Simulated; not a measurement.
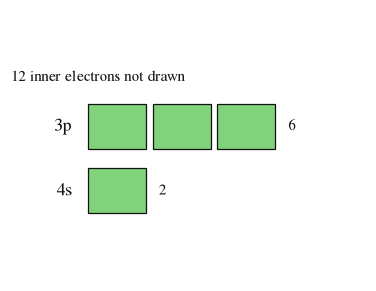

**Figure 1.** The outer shells as the input fills them: a box for each of the 2l + 1 orbitals, shaded by the share of the shell that is filled, with the electron count at the right.

Run report: K⁻, atomic calculation

System: K⁻, configuration [Ar] 4s2.
Method: non-relativistic Kohn-Sham, BLYP, spin-polarised, spherical densities, point nucleus (a radial solver).

## The input
```
Z 19
configuration [Ar] 4s2
relativity non-relativistic
functional b88,lyp
spin polarised
nucleus point
```

Energies in input and log are in hartree, lengths in bohr.

Hardware: 1 CPU thread, shared host.

## Output
```
1s      1   1.0000        -129.11069024
2s      1   1.0000         -13.11760865
2p      1   3.0000         -10.53211311
4s      1   1.0000          -0.26437478
1s      2   1.0000        -129.11069024
2s      2   1.0000         -13.11760865
2p      2   3.0000         -10.53211311
4s      2   1.0000          -0.26437478
Etot 1.1518891726577306e+16
Ekin 18305146.30663564
Encl -527801172.8216639
Eh 1.1518919384161628e+16
Exc -27148088296.888256
err 177734261851.64194
it 69
```

## What the run reported

```tsv
quantity	value
outcome	not converged
total energy	11518891726577306.0000 hartree
kinetic energy	18305146.3066 hartree
electron–nucleus energy	−527801172.8217 hartree
Hartree energy	11518919384161628.0000 hartree
exchange–correlation energy	−27148088296.8883 hartree
SCF iterations	69
wall time	0.73 s
```

## What went wrong

The run did not meet its convergence test in 69 iterations, so its last values are not results.
